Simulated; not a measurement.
# Honeycomb PbTe monolayer: how its atoms lie

Honeycomb PbTe monolayer; a = 4.251 Å in the plane. The picture shows the structure after relaxing cell and atoms with PBE with D3(BJ) dispersion.

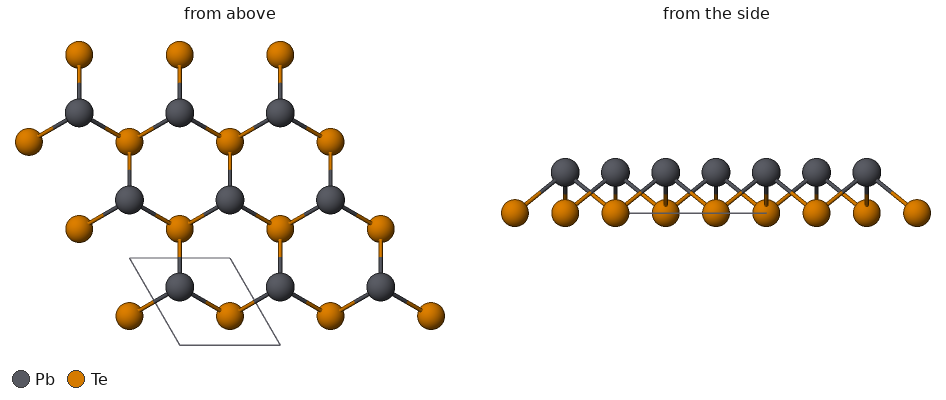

From bottom to top the planes hold Te, Pb, and the layer measures 1.72 Å from the lowest to the highest nuclei. Each Pb has three Te neighbours, 3.00 Å away.

The run (cell relaxation, PBE-D3(BJ), TePb, 2 atoms, k-mesh 12×12×1, cutoff 420 eV) took 54 s on 2 threads of Arm Neoverse V1, shared host.
